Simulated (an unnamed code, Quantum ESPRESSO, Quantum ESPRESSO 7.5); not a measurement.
**Ballistic transmission: Cu(111) with three reversed steps (a thin twin lamella)**

How well does the junction conduct in the ballistic limit? It is: Cu(111) with three reversed steps (a thin twin lamella).

Program: Quantum ESPRESSO 7.5. Level of theory: plane-wave DFT, LDA, GBRV ultrasoft pseudopotentials (cross-check by the unnamed code with PAW datasets). Results are calculated unless marked as measured.

## Step 1: The starting structure

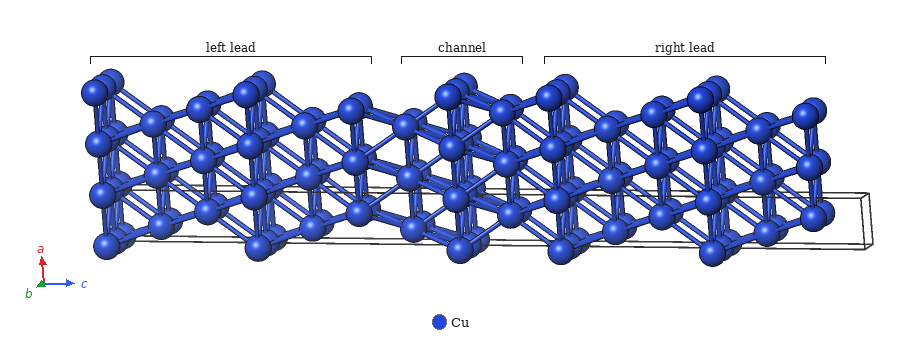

The starting structure, seen from the side, with the c axis across the page (copper blue). 3×2×1 cells are drawn. Some periodic images of atoms are drawn too.

The cell holds 15 atoms: 15 Cu. Cell: a = 2.574 Å, b = 2.574 Å, c = 31.523 Å, α = 90.0°, β = 90.0°, γ = 60.0°. It derives from Cu. Regions: left lead, 6 atoms (6 Cu); channel, 3 atoms (3 Cu); right lead, 6 atoms (6 Cu). The structure is stacked along c, and the current runs across the ab planes.

## Step 2: Self-consistent run

One periodic cell holds a stretch of lead, the junction and more lead; the atoms stay as built.

Input file scf.in:

```
&control
  prefix = 'scf'
  outdir = './out'
  pseudo_dir = './pseudo'
  calculation = 'scf'
  tprnfor = .true.
/
&system
  ibrav = 0
  nat = 15
  ntyp = 1
  ecutwfc = 40
  ecutrho = 200
  occupations = 'smearing'
  smearing = 'mv'
  degauss = 0.01
/
&electrons
  conv_thr = 1e-07
  mixing_beta = 0.25
  electron_maxstep = 120
  mixing_mode = 'local-TF'
/
ATOMIC_SPECIES
  Cu  63.5460  cu_lda_v1.2.uspp.F.UPF
CELL_PARAMETERS angstrom
  2.57386868351903 0.00000000000000 0.00000000000000
  1.28693434175952 2.22903566593269 0.00000000000000
  0.00000000000000 0.00000000000000 31.52332469775357
ATOMIC_POSITIONS crystal
  Cu  0.000000000000 0.000000000000 0.000000000000
  Cu  0.333333333000 0.333333333000 0.066666666667
  Cu  0.666666667000 0.666666667000 0.133333333333
  Cu  0.000000000000 0.000000000000 0.200000000000
  Cu  0.333333333000 0.333333333000 0.266666666667
  Cu  0.666666667000 0.666666667000 0.333333333333
  Cu  0.333333333000 0.333333333000 0.400000000000
  Cu  0.000000000000 0.000000000000 0.466666666667
  Cu  0.666666667000 0.666666667000 0.533333333333
  Cu  0.000000000000 0.000000000000 0.600000000000
  Cu  0.333333333000 0.333333333000 0.666666666667
  Cu  0.666666667000 0.666666667000 0.733333333333
  Cu  0.000000000000 0.000000000000 0.800000000000
  Cu  0.333333333000 0.333333333000 0.866666666667
  Cu  0.666666667000 0.666666667000 0.933333333333
K_POINTS automatic
  11 11 1 0 0 0
```

On the command line:

```
> OMP_NUM_THREADS=1 mpirun -n 4 pw.x -nk 4 -in scf.in > scf.out
```

What it wrote:

```text
Program PWSCF v.7.5 starts
[citation notice left out]

     Parallel version (MPI & OpenMP), running on       4 processor cores
     Number of MPI processes:                 4
     Threads/MPI process:                     1

     MPI processes distributed on     1 nodes
[...]
Current dimensions of program PWSCF are:
     Max number of different atomic species (ntypx) = 10
     Max number of k-points (npk) =  40000
     Max angular momentum in pseudopotentials (lmaxx) =  4
     Message from routine setup:
     using ibrav=0 with symmetry is DISCOURAGED, use correct ibrav instead

     K-points division:     npool     =       4
     Subspace diagonalization in iterative solution of the eigenvalue problem:
     a serial algorithm will be used

     G-vector sticks info
     --------------------
     sticks:   dense  smooth     PW     G-vecs:    dense   smooth      PW
     Sum         313     253     85                57953    41591    7973

     Using Slab Decomposition

     bravais-lattice index     =            0
     lattice parameter (alat)  =       4.8639  a.u.
     unit-cell volume          =    1220.4838 (a.u.)^3
     number of atoms/cell      =           15
     number of atomic types    =            1
     number of electrons       =       285.00
     number of Kohn-Sham states=          172
     kinetic-energy cutoff     =      40.0000  Ry
     charge density cutoff     =     200.0000  Ry
     scf convergence threshold =      1.0E-07
     mixing beta               =       0.2500
     number of iterations used =            8  local-TF  mixing
     Exchange-correlation= SLA  PZ   NOGX NOGC
                           (   1   1   0   0   0   0   0)

     celldm(1)=   4.863907  celldm(2)=   0.000000  celldm(3)=   0.000000
     celldm(4)=   0.000000  celldm(5)=   0.000000  celldm(6)=   0.000000

     crystal axes: (cart. coord. in units of alat)
               a(1) = (   1.000000   0.000000   0.000000 )
               a(2) = (   0.500000   0.866025   0.000000 )
               a(3) = (   0.000000   0.000000  12.247449 )

     reciprocal axes: (cart. coord. in units 2 pi/alat)
               b(1) = (  1.000000 -0.577350  0.000000 )
               b(2) = (  0.000000  1.154701  0.000000 )
               b(3) = (  0.000000  0.000000  0.081650 )

     PseudoPot. # 1 for Cu read from file:
     ./pseudo/cu_lda_v1.2.uspp.F.UPF
     Pseudo is Ultrasoft + core correction, Zval = 19.0
     Generated by new atomic code, or converted to UPF format
     Using radial grid of  867 points,  6 beta functions with:
                l(1) =   0
                l(2) =   0
                l(3) =   1
                l(4) =   1
                l(5) =   2
                l(6) =   2
     Q(r) pseudized with  8 coefficients,  rinner =    1.150   1.150   1.150
                                                       1.150   1.150

     atomic species   valence    mass     pseudopotential
     Cu               19.00    63.54600     Cu( 1.00)

      6 Sym. Ops. (no inversion) found

   Cartesian axes

     site n.     atom                  positions (alat units)
         1        Cu     tau(   1) = (   0.0000000   0.0000000   0.0000000  )
         2        Cu     tau(   2) = (   0.5000000   0.2886751   0.8164966  )
         3        Cu     tau(   3) = (   1.0000000   0.5773503   1.6329932  )
         4        Cu     tau(   4) = (   0.0000000   0.0000000   2.4494897  )
         5        Cu     tau(   5) = (   0.5000000   0.2886751   3.2659863  )
         6        Cu     tau(   6) = (   1.0000000   0.5773503   4.0824829  )
         7        Cu     tau(   7) = (   0.5000000   0.2886751   4.8989795  )
         8        Cu     tau(   8) = (   0.0000000   0.0000000   5.7154761  )
         9        Cu     tau(   9) = (   1.0000000   0.5773503   6.5319726  )
        10        Cu     tau(  10) = (   0.0000000   0.0000000   7.3484692  )
        11        Cu     tau(  11) = (   0.5000000   0.2886751   8.1649658  )
        12        Cu     tau(  12) = (   1.0000000   0.5773503   8.9814624  )
        13        Cu     tau(  13) = (   0.0000000   0.0000000   9.7979590  )
        14        Cu     tau(  14) = (   0.5000000   0.2886751  10.6144556  )
        15        Cu     tau(  15) = (   1.0000000   0.5773503  11.4309521  )

     number of k points=    16  Marzari-Vanderbilt smearing, width (Ry)=  0.0100
                       cart. coord. in units 2pi/alat
        k(    1) = (   0.0000000   0.0000000   0.0000000), wk =   0.0165289
        k(    2) = (   0.0000000   0.1049728   0.0000000), wk =   0.0991736
        k(    3) = (   0.0000000   0.2099456   0.0000000), wk =   0.0991736
        k(    4) = (   0.0000000   0.3149183   0.0000000), wk =   0.0991736
        k(    5) = (   0.0000000   0.4198911   0.0000000), wk =   0.0991736
        k(    6) = (   0.0000000   0.5248639   0.0000000), wk =   0.0991736
        k(    7) = (   0.0909091   0.1574592   0.0000000), wk =   0.0991736
        k(    8) = (   0.0909091   0.2624319   0.0000000), wk =   0.1983471
        k(    9) = (   0.0909091   0.3674047   0.0000000), wk =   0.1983471
        k(   10) = (   0.0909091   0.4723775   0.0000000), wk =   0.1983471
[...]
k(   16) = (   0.2727273  -0.5773503   0.0000000), wk =   0.0991736

     Dense  grid:    57953 G-vectors     FFT dimensions: (  24,  24, 270)

     Smooth grid:    41591 G-vectors     FFT dimensions: (  20,  20, 240)

     Estimated max dynamical RAM per process >     213.92 MB

     Estimated total dynamical RAM >     813.23 MB

     Check: negative core charge=   -0.000002

     Initial potential from superposition of free atoms

     starting charge     270.0000, renormalised to     285.0000
     Starting wfcs are  195 randomized atomic wfcs

     total cpu time spent up to now is        3.0 secs

     per-process dynamical memory:   123.4 Mb

     Self-consistent Calculation

     iteration #  1     ecut=    40.00 Ry     beta= 0.25
     Davidson diagonalization with overlap
     ethr =  1.00E-02,  avg # of iterations =  3.0

     total cpu time spent up to now is       14.7 secs

     total energy              =   -6052.31138326 Ry
     estimated scf accuracy    <      78.91571084 Ry

     iteration #  2     ecut=    40.00 Ry     beta= 0.25
[...]
total energy              =   -6049.11251494 Ry
     estimated scf accuracy    <      18.37650391 Ry

     iteration #  3     ecut=    40.00 Ry     beta= 0.25
[...]
total energy              =   -6053.12000797 Ry
[...]
12.3114  12.3280  12.3675  12.3931  12.3989  12.4028  12.4101  12.4168
    12.4618  12.4725  12.4803  12.5253  12.5411  12.5496  12.5662  12.5788
    12.5849  12.6054  12.6391  12.6436  12.6810  12.6860  12.7115  12.7169
    12.7292  12.7573  12.8321  12.8494  12.8775  12.8809  12.9851  12.9999
    13.0641  13.0897  13.1051  13.1475  13.1780  13.2409  13.2501  13.3649
    13.3929  13.4251  13.4744  13.5086  13.5685  13.6117  13.6408  13.7553
    14.0703  14.2888  15.0405  15.1548  16.3276  16.3567  19.5840  19.5954
    21.7376  21.7615  24.4509  24.4778  27.4531  27.4575  28.4405  28.5676
    28.6524  29.0031  29.0213  29.7521  29.7642  30.6508  30.7548  30.7893
    30.8802  32.0108  32.0795  32.1837

          k = 0.0000 0.3149 0.0000 (  5200 PWs)   bands (ev):

   -96.4506 -96.4461 -96.4368 -96.4363 -96.4362 -96.4349 -96.4339 -96.4328
   -96.4317 -96.4304 -96.4296 -96.4286 -96.4284 -96.4276 -96.4274 -54.3119
   -54.3084 -54.3044 -54.3031 -54.2985 -54.2983 -54.2977 -54.2969 -54.2940
   -54.2903 -54.2883 -54.2865 -54.2823 -54.2805 -54.2802 -54.2787 -54.2757
   -54.2744 -54.2711 -54.2690 -54.2683 -54.2615 -54.2597 -54.2560 -54.2559
   -54.2550 -54.2541 -54.2527 -54.2521 -54.2497 -54.2476 -54.2459 -54.2450
   -54.2438 -54.2428 -54.2407 -54.2391 -54.2388 -54.2380 -54.2361 -54.2355
   -54.2348 -54.2322 -54.2291 -54.2277   8.1593   8.2814   8.3009   8.6589
     8.6856   9.2509   9.2588   9.9092   9.9645  10.4780  10.6283  10.8524
    11.0085  11.0548  11.1352  11.2812  11.3220  11.3587  11.3945  11.4331
    11.5089  11.5422  11.6618  11.6917  11.7852  11.8180  11.8391  11.8781
    11.9001  11.9372  11.9905  12.0228  12.1103  12.1455  12.2211  12.2863
    12.3182  12.3462  12.3772  12.3844  12.4033  12.4216  12.4301  12.4553
    12.4656  12.5295  12.5495  12.5660  12.5799  12.6384  12.6861  12.7045
    12.7960  12.8555  12.8644  12.9285  12.9716  12.9921  13.0002  13.0037
    13.0158  13.0512  13.0626  13.0754  13.0840  13.0868  13.1103  13.1529
    13.1829  13.2205  13.2524  13.2571  13.2733  13.3061  13.3424  13.4033
    13.4288  13.5554  13.5611  13.6044  13.6453  13.6590  13.7669  14.1733
    14.6956  15.0258  16.0598  16.2637  17.7711  17.8621  20.2933  20.3286
    22.5986  22.6692  24.2172  24.5208  24.6896  25.0005  25.1244  25.4830
    25.7507  25.8443  25.9607  26.8239  26.9212  28.0688  28.2025  28.3694
    28.6391  29.5724  29.8018  30.2536

          k = 0.0000 0.4199 0.0000 (  5214 PWs)   bands (ev):

   -96.4477 -96.4443 -96.4334 -96.4331 -96.4330 -96.4318 -96.4311 -96.4304
   -96.4295 -96.4285 -96.4279 -96.4270 -96.4270 -96.4264 -96.4263 -54.3261
   -54.3221 -54.3150 -54.3136 -54.3124 -54.3119 -54.3101 -54.3087 -54.3070
   -54.3061 -54.3035 -54.3025 -54.3001 -54.2976 -54.2958 -54.2882 -54.2817
   -54.2780 -54.2748 -54.2719 -54.2665 -54.2649 -54.2627 -54.2619 -54.2607
   -54.2599 -54.2576 -54.2561 -54.2553 -54.2545 -54.2527 -54.2506 -54.2501
   -54.2475 -54.2460 -54.2454 -54.2442 -54.2434 -54.2423 -54.2403 -54.2396
   -54.2394 -54.2368 -54.2339 -54.2322   9.4888   9.5227   9.6137   9.7180
     9.8450  10.0326  10.0978  10.3225  10.3919  10.5349  10.7459  10.7561
    10.9714  11.0030  11.0429  11.0773  11.1216  11.1534  11.1800  11.2177
    11.3188  11.3612  11.5022  11.5473  11.7655  11.8121  12.0303  12.0624
    12.0951  12.1353  12.1893  12.2270  12.2447  12.2760  12.2895  12.2896
    12.3113  12.3157  12.3643  12.3683  12.4251  12.4903  12.5284  12.5354
    12.5644  12.6138  12.7116  12.7614  12.8452  12.9763  13.0271  13.0379
    13.0713  13.2408  13.2456  13.2692  13.3351  13.3508  13.3731  13.3790
    13.3988  13.4009  13.4153  13.4208  13.4265  13.4378  13.4515  13.4749
    13.4755  13.4896  13.5048  13.5057  13.5134  13.5187  13.5831  13.5949
    13.6142  13.6489  13.6680  13.6685  13.6862  13.8883  14.2752  14.7997
    15.5586  16.0490  17.1448  17.5948  18.9032  19.3957  20.3321  20.7306
    20.9519  20.9919  21.4189  21.8550  22.3231  22.4889  23.1220  23.2949
    23.6767  24.2380  24.6214  24.7236  24.8582  26.0166  26.2976  26.7474
    27.2083  27.6877  28.1471  28.8441

          k = 0.0000 0.5249 0.0000 (  5208 PWs)   bands (ev):

   -96.4457 -96.4434 -96.4311 -96.4310 -96.4309 -96.4299 -96.4294 -96.4289
   -96.4283 -96.4275 -96.4272 -96.4262 -96.4261 -96.4259 -96.4259 -54.3376
   -54.3322 -54.3265 -54.3251 -54.3235 -54.3204 -54.3201 -54.3182 -54.3172
   -54.3164 -54.3141 -54.3129 -54.3115 -54.3112 -54.3093 -54.2788 -54.2782
   -54.2714 -54.2696 -54.2680 -54.2660 -54.2655 -54.2640 -54.2635 -54.2625
   -54.2607 -54.2604 -54.2593 -54.2586 -54.2583 -54.2556 -54.2540 -54.2531
   -54.2523 -54.2502 -54.2482 -54.2470 -54.2460 -54.2449 -54.2435 -54.2428
   -54.2421 -54.2401 -54.2370 -54.2352  10.1580  10.2021  10.2448  10.3452
    10.4074  10.4404  10.4612  10.5226  10.5384  10.6007  10.6183  10.6406
    10.7930  10.8550  10.9055  10.9403  10.9571  11.0029  11.0472  11.1010
    11.2201  11.2873  11.4576  11.5053  11.7878  11.8406  12.0171  12.0591
    12.1440  12.1996  12.2129  12.2289  12.2358  12.2567  12.2892  12.3274
    12.3463  12.3668  12.5205  12.5429  12.5476  12.5820  12.6643  12.7087
    12.7852  12.8137  13.0799  13.0835  13.1051  13.1164  13.2661  13.2995
    13.3605  13.3680  13.5312  13.5452  13.5495  13.5804  13.5861  13.5879
    13.5895  13.5919  13.5995  13.6049  13.6196  13.6234  13.6426  13.6486
    13.6594  13.6692  13.6812  13.6877  13.6977  13.7158  13.7393  14.0775
    14.3268  14.4837  14.7859  14.9414  15.1068  15.2933  15.6034  15.6832
    16.4594  16.5481  17.2122  17.2393  17.5168  17.5845  19.0289  19.2147
    19.5355  19.5868  20.0331  20.5447  21.2894  21.3856  22.0708  22.4444
    22.9003  22.9857  23.5221  24.0113  24.5099  24.6349  25.0790  26.0286
    26.5108  26.5761  27.2339  27.7911

[...]
the Fermi energy is    15.3446 ev

!    total energy              =   -6053.16306994 Ry
     estimated scf accuracy    <       0.00000004 Ry
     smearing contrib. (-TS)   =      -0.00037574 Ry
     internal energy E=F+TS    =   -6053.16269420 Ry

     The total energy is F=E-TS. E is the sum of the following terms:
     one-electron contribution =   -4066.91624516 Ry
     hartree contribution      =    2196.34301583 Ry
     xc contribution           =    -573.29598022 Ry
     ewald contribution        =   -3609.29348465 Ry

     convergence has been achieved in  15 iterations

     Forces acting on atoms (cartesian axes, Ry/au):

     atom    1 type  1   force =     0.00000000    0.00000000    0.00005531
     atom    2 type  1   force =     0.00000000    0.00000000    0.00010758
     atom    3 type  1   force =     0.00000000    0.00000000   -0.00006710
     atom    4 type  1   force =     0.00000000    0.00000000    0.00001998
     atom    5 type  1   force =     0.00000000    0.00000000   -0.00073969
     atom    6 type  1   force =     0.00000000    0.00000000   -0.00011092
     atom    7 type  1   force =     0.00000000    0.00000000    0.00075109
     atom    8 type  1   force =     0.00000000    0.00000000   -0.00073322
     atom    9 type  1   force =     0.00000000    0.00000000    0.00011880
     atom   10 type  1   force =     0.00000000    0.00000000    0.00073646
     atom   11 type  1   force =     0.00000000    0.00000000   -0.00003340
     atom   12 type  1   force =     0.00000000    0.00000000    0.00005115
     atom   13 type  1   force =     0.00000000    0.00000000   -0.00011298
     atom   14 type  1   force =     0.00000000    0.00000000   -0.00004849
     atom   15 type  1   force =     0.00000000    0.00000000    0.00000543

     Total force =     0.001502     Total SCF correction =     0.000128

[...]
=------------------------------------------------------------------------------=
   JOB DONE.
=------------------------------------------------------------------------------=
```

Run time: 2.5 min. Hardware: 4 MPI ranks of Arm Neoverse V2, shared host; peak memory 0.97 GiB; 10 min of CPU time.

This step gave:

| Property | Result |
| --- | --- |
| free energy | -82357.4792 eV |
| Fermi energy | 15.34 eV |

The program's own clock; routines nest. Time by routine:

```csv
routine,wall time (s),calls
PWSCF,152.2,1
electrons,147.7,1
c_bands,137.1,15
cegterg,131.2,60
h_psi,46.95,285
fftw,20.9,67868
vloc_psi,20.86,285
calbec,18.43,361
s_psi,12.76,285
add_vuspsi,12.76,285
h_psi:calbec,12.75,285
cdiaghg,11.52,281
sum_band,9.28,15
init_run,2.89,1
```

The run needed 15 iterations to bring the estimated error under 1e-07 Ry; the largest force on any atom, held or free, is 0.02 eV/Å.

[end of part 1 of 3]

[Logs are printed without paths, hosts, clocks, repeated set-up lines and the standing remarks that a program may print on its own settings, such as how far it seeks lower states.]

[Hosts, paths, dates, database ids (printed as entryN), source tags and the programs' standing remarks are cut or masked in the printed files.]

[Maps of the electrostatic potential energy from the unnamed code leave out the sawtooth potential of an applied field or a dipole correction, so their vacuum need not be flat; planar profiles and work functions include it.]
